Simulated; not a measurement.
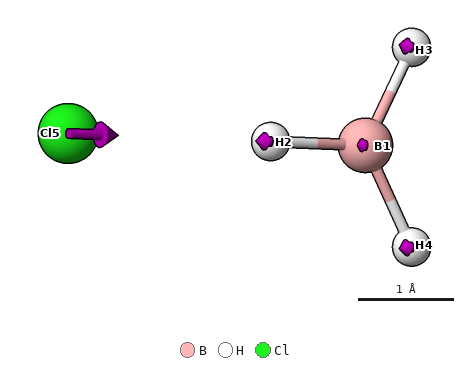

This is a relaxation of BH3Cl (multiplicity 2). The starting structure is drawn; purple arrows show the displacements, at their true length. The two geometries are superimposed by the best rigid fit.

Style: ball-and-stick. Shown at a tilt.

The run was meant to prepare an end point of a later path (reaction) calculation, from a guessed geometry; whether the relaxed structure still is that end point isn't judged here.

Theory: UKS PBE0/def2-SVP.

The input:
```yaml
crystal:
  periodic: [false, false, false]
  atoms:
    - { symbol: B, position_ang: [0.0, 0.0, -0.087132] }
    - { symbol: H, position_ang: [0.0, 0.0, 1.113196] }
    - { symbol: H, position_ang: [1.052758, 0.0, -0.672585] }
    - { symbol: H, position_ang: [-1.052758, 0.0, -0.672585] }
    - { symbol: Cl, position_ang: [0.0, 0.0, 3.679106] }
magnetization:
  spin_polarized: true
  initial_magnetization: 1
basis:
  gaussian: { orbitals: def2-SVP }
hamiltonian:
  xc: pbe0
relax:
  f_tol: 0.03
  max_steps: 50
output:
  orbitals: {}
```

Launched with:
```bash
dft run input.yaml --threads 1 --pin off --max-ram 2048MiB --backend cpu --events-out ev --progress --plain --runs-dir out
```

> Which element moves most?

Chlorine: up to 0.65 Å, against 0.20 Å for hydrogen.

> Describe the change and its energy.

The energy falls by 14.2 kJ/mol in 6 geometry steps. The largest force component goes from 0.43 to 0.027 eV/Å. The atom that moves furthest after the best rigid fit is Cl5 (0.65 Å). By element the largest moves are Cl 0.65 Å, H 0.20 Å, B 0.11 Å. Some distances before and after: H2–Cl5 2.566 → 1.717 Å, B1–H2 1.200 → 1.285 Å. Among the angles between lasting bonds that change: H3–B1–H4 121.8° → 127.5°, H2–B1–H3 119.1° → 116.3°. The run took 26 s on 1 thread of Intel(R) Xeon(R) Platinum 8259CL CPU @ 2.50GHz (Skylake/Cascade Lake), on a shared host, peak memory 0.13 GiB.

Limits of the set-up: the start holds two separate molecules, 2.6 Å apart at their closest, whose relative position is a soft coordinate and is computed without a dispersion correction.
